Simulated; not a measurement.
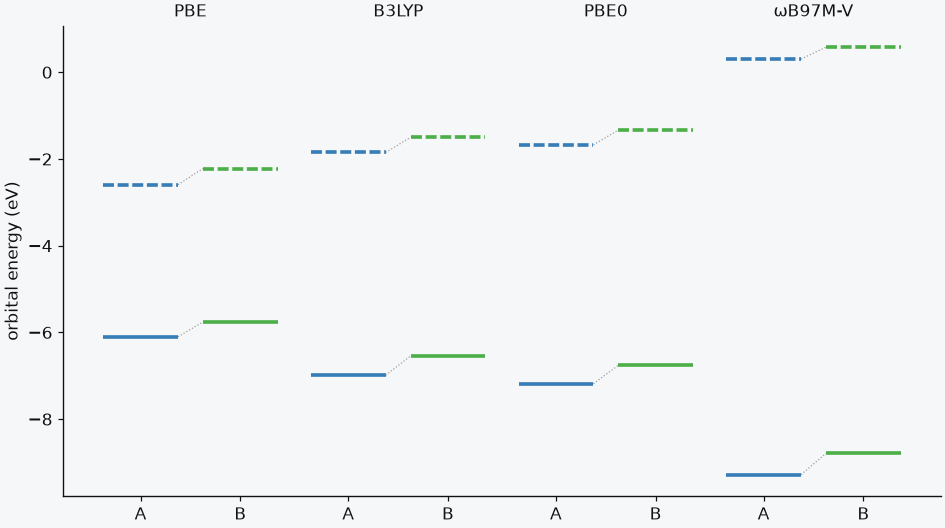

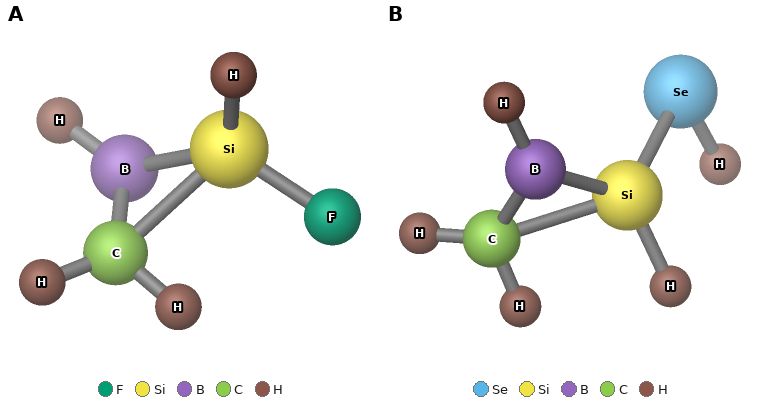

One change: A, CH₄BFSi (SMILES F[Si@H]1BC1), becomes B, CH₅BSeSi (SMILES [SeH][Si@H]1BC1). F on Si is replaced by SeH. HOMO (solid) and LUMO (dashed) computed in def2-TZVPP at PBE0-D4/def2-TZVP geometries, both minima by their frequencies, gas phase. Empty levels above zero depend strongly on the basis.

Q: What does the change do to HOMO and LUMO?

A: PBE: the HOMO rises by 0.34 eV, the LUMO rises by 0.37 eV, and the separation goes from 3.51 to 3.54 eV. B3LYP: the HOMO rises by 0.45 eV, the LUMO rises by 0.35 eV, and the separation goes from 5.14 to 5.04 eV. PBE0: the HOMO rises by 0.43 eV, the LUMO rises by 0.34 eV, and the separation goes from 5.51 to 5.42 eV. ωB97M-V: the HOMO rises by 0.49 eV, the LUMO rises by 0.27 eV, and the separation goes from 9.58 to 9.37 eV.

Q: Do the functionals agree on the effect?

A: They agree on the direction for both levels; the HOMO shift lies between 0.34 and 0.49 eV and the LUMO shift between 0.27 and 0.37 eV, while the separations themselves differ by up to 6.1 eV between functionals.
